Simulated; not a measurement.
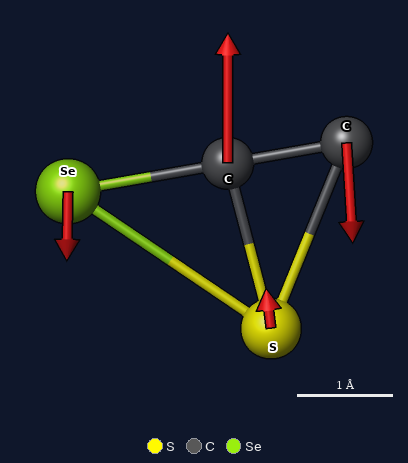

This is a relaxation of C2SeS. The starting structure is drawn; red arrows show the displacements, magnified 5 times. The two geometries are superimposed by the best rigid fit.

A ball-and-stick model, seen face on.



Level of theory: RKS PBE-D4/def2-SVP.

The input:
```yaml
crystal:
  periodic: [false, false, false]
  atoms:
    - {symbol: S, position_ang: [0.281803, 1.814989, 0.232457]}
    - {symbol: C, position_ang: [0.417904, -0.289870, 0.438945]}
    - {symbol: C, position_ang: [-0.373294, 0.259248, -0.392459]}
    - {symbol: Se, position_ang: [-1.436524, 0.996530, -1.508877]}
basis:
  gaussian: {orbitals: def2-SVP}
hamiltonian: {xc: pbe, dispersion: d4}
relax: {f_tol: 0.03, max_steps: 250}
```

Launched with:
```bash
dft run in.yaml --threads 2 --pin off --events-out ev --progress --plain --max-ram 4352MiB
```

### Which element moves most?

Carbon: up to 0.28 Å, against 0.15 Å for selenium.

### What did the optimiser do to the structure, and how much energy did it gain?

Over 8 accepted moves (9 points after the start) the energy falls by 0.606 eV. The largest force component goes from 2.6 to 0.0076 eV/Å. The line search rejected the trial step at point 5 of the run, counted from 0. The largest move after the best rigid fit is that of C3, 0.28 Å. Largest moves by element: C 0.28 Å, Se 0.15 Å, S 0.09 Å. Some distances before and after: S1–C2 2.119 → 1.853 Å, S1–C3 1.800 → 1.982 Å, S1–Se4 2.580 → 2.448 Å, C3–Se4 1.709 → 1.836 Å. Bond angles that change, for instance: C2–C3–Se4 180.0° → 144.6°, S1–C3–C2 85.4° → 65.0°, S1–C2–C3 57.8° → 75.8°.

The run behind this (4 atoms in its input) took 13 s (wall time) on 2 threads of Arm Neoverse V2. The host was shared, and the program was a development build.
